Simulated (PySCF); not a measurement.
```xyz
6
charge -1, multiplicity 1
F     0.2709    1.0162    0.6897
C     0.4448   -0.0105   -0.1953
Cl    1.8175   -1.1129    0.4133
C    -0.5352   -0.6555   -0.7823
S    -2.0665    0.0512   -1.0529
H    -0.2182   -1.4227   -1.4946
```

Geometry: a frame of a GFN2-xTB molecular-dynamics simulation, not a minimum.

Work out the structure from the coordinates.

Formula C2HClFS(-). SMILES: `F/C(Cl)=C\[S-]`. It has no ring. Among its groups: alkene, C–F bond, C–Cl bond.

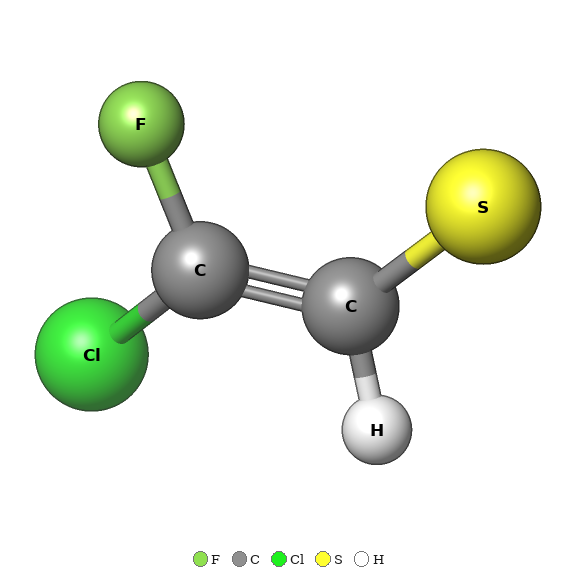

Time and hardware: the PBE0/pcSseg-1 NMR shielding run behind this (6 atoms in its input) took 7.2 s of wall time on one thread of Intel Xeon Platinum 8488C, with a peak memory of 0.44 GiB. The host was shared with other jobs.
